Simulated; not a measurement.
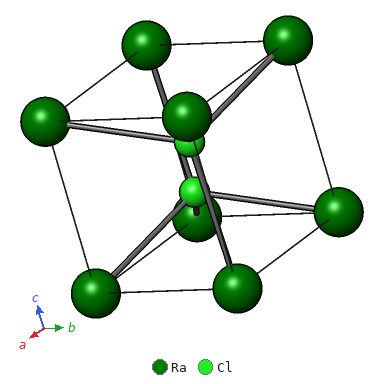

System: a slab cut from RaCl₂ (slab content Ra₃Cl₆), space group Fm-3m (No. 225) (cell built by us, not taken from a database). The picture shows the bulk cell.

Structure:
```yaml
crystal:
  lattice:
    - [0.00000, 3.70586, 3.70586]
    - [3.70586, 0.00000, 3.70586]
    - [3.70586, 3.70586, 0.00000]
  atoms:
    - { symbol: Ra, position: [0.00000, 0.00000, 0.00000] }
    - { symbol: Cl, position: [0.25000, 0.25000, 0.25000] }
    - { symbol: Cl, position: [0.75000, 0.75000, 0.75000] }
```

How it was computed, with an electronic-structure code: spacing and rumpling of the atomic planes of a slab cut from the relaxed bulk cell along the Miller plane (conventional indices), bottom to top, after all atoms relax, plane waves with PAW datasets, Γ-centred k mesh. Level: PBEsol, no spin polarisation.

- space group in which the indices count: 225
- Miller index h: 1
- Miller index k: 1
- Miller index l: 1
- top plane: Cl
- bottom plane: Cl
- planes: 9
- surface cell: (1, 1)
- slab thickness as cut: 10.7 Å
- vacuum: 15 Å
- surface area: 23.79 Å²
- surface a: 5.241 Å
- surface b: 5.241 Å
- surface angle: 120 °
- slab atoms: 9
- wave cutoff: 600 eV
- k mesh: 6×6×1
- occupations: Gaussian
- smearing width: 0.05 eV
- boundary: dipole corrected

What does the calculation give for the spacing change of each pair of planes? The cases: 1–2; 2–3; 3–4; 4–5; 5–6; 6–7; 7–8; 8–9.

The least value, −0.035 Å, is that of 3–4 and 6–7, and the largest, 0.012 Å, that of 4–5 and 5–6.

```
pair of planes  spacing change (Å)  spacing to next (Å)  content of the two planes
           1–2               0.009                1.079                  Cl and Ra
           2–3               0.003                1.072                  Ra and Cl
           3–4              -0.035                2.104                  Cl and Cl
           4–5               0.012                1.081                  Cl and Ra
           5–6               0.012                1.081                  Ra and Cl
           6–7              -0.035                2.104                  Cl and Cl
           7–8               0.003                1.072                  Cl and Ra
           8–9               0.009                1.079                  Ra and Cl
```

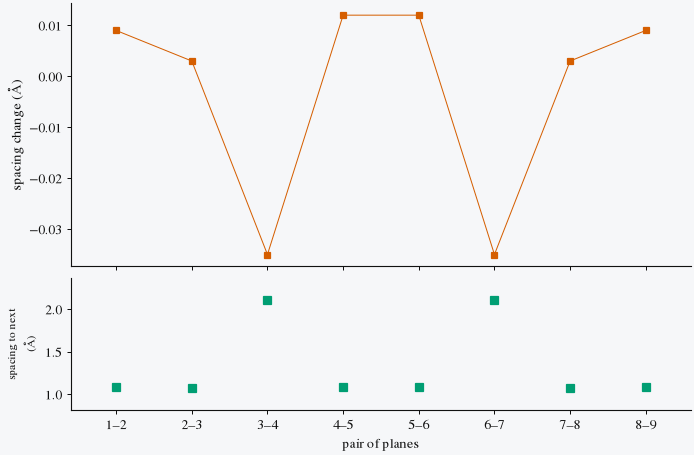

Limits of the calculation: no spin-orbit coupling, which matters for these elements; xc potential rough in thin density.

Timing: 4 timed runs behind this (inputs of 3 to 9 atoms) took 3.8 s to 1.7 min of wall time each, on 2 threads of Arm Neoverse V1. Among them: PBEsol single point (2 runs, 3 to 9 atoms), 8.6 to 48 s each; PBEsol relaxation (9 atoms), 1.7 min. Launch command: `dft run input.yaml --threads 2 --pin off --max-ram 4096MiB --backend cpu --events-out ev --progress --plain --runs-dir out`. The times give a sense of scale, and aren't a controlled comparison. The hosts were shared with other jobs. The program was a development build.
